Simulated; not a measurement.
# AlF2H2N: the cost of one run

Method: PBE0-D4/def2-TZVP structures, single points in def2-TZVPP, no counterpoise correction; program: unnamed code, Gaussian basis.

Levels: SPW92, PBE-D4, BLYP-D4, r2SCAN-D4, B97M-V, PBE0-D4, B3LYP-D4, r2SCAN0-D4, BHLYP-D4, CAM-B3LYP-D4, wB97X-V, wB97M-V, B2PLYP, PBE-QIDH, RPA on PBE, Hartree-Fock, MP2, CCSD, CCSD(T).

Correlated methods freeze the cores. B3LYP uses VWN-RPA correlation. B2PLYP carries no dispersion term here.

94 further runs of the same task are left out: 94 set aside as unsound or not needed. Runs told in other sessions of the task aren't counted.

**1. The system as given**

The complex: 11 atoms, charge 0, spin multiplicity 1.

Atoms are counted from 1 here; the program's logs count them from 0.

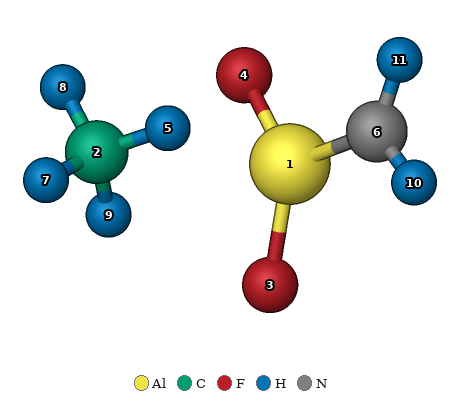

The starting geometry (aluminium yellow, carbon teal, fluorine red, hydrogen blue, nitrogen grey); atoms are numbered from 1 in the order of the file.

Geometry (Å):

```
Al   -0.9619   -0.2342   -0.7251
C     1.3261   -0.6583    0.8862
F    -0.2140   -0.9330   -2.0132
F    -1.7240   -1.1942    0.3702
H     0.8450    0.3228    0.7876
N    -1.1948    1.5012   -0.6860
H     2.3877   -0.4738    1.0470
H     0.8969   -1.1904    1.7320
H     1.2309   -1.2652   -0.0185
H    -0.8496    2.1379   -1.3840
H    -1.7422    1.9872    0.0039
```

Its parts: AlF2H2N holds atoms 1, 3, 4, 6, 10, 11; CH4 holds atoms 2, 5, 7, 8, 9. Each part counts its atoms afresh in its own runs.

**2. Relaxing AlF2H2N alone**

relax-a/in.yaml

```yaml
crystal:
  periodic: [false, false, false]
  atoms:
    - {symbol: Al, position_ang: [-0.961890, -0.234166, -0.725102]}
    - {symbol: F, position_ang: [-0.214018, -0.933040, -2.013228]}
    - {symbol: F, position_ang: [-1.723962, -1.194184, 0.370203]}
    - {symbol: N, position_ang: [-1.194752, 1.501169, -0.686020]}
    - {symbol: H, position_ang: [-0.849583, 2.137944, -1.384021]}
    - {symbol: H, position_ang: [-1.742175, 1.987170, 0.003904]}
basis:
  gaussian: {orbitals: def2-TZVP}
hamiltonian: {xc: pbe0, dispersion: d4}
relax: {f_tol: 0.005, max_steps: 200}
```

The run is started by

```sh
> dft run in.yaml --threads 8 --pin off --events-out ev --progress --plain --max-ram 19148MiB
```

**Question.** How long does this run take on 8 threads of Intel Xeon 6975P-C, shared host?

About 2.1 s.
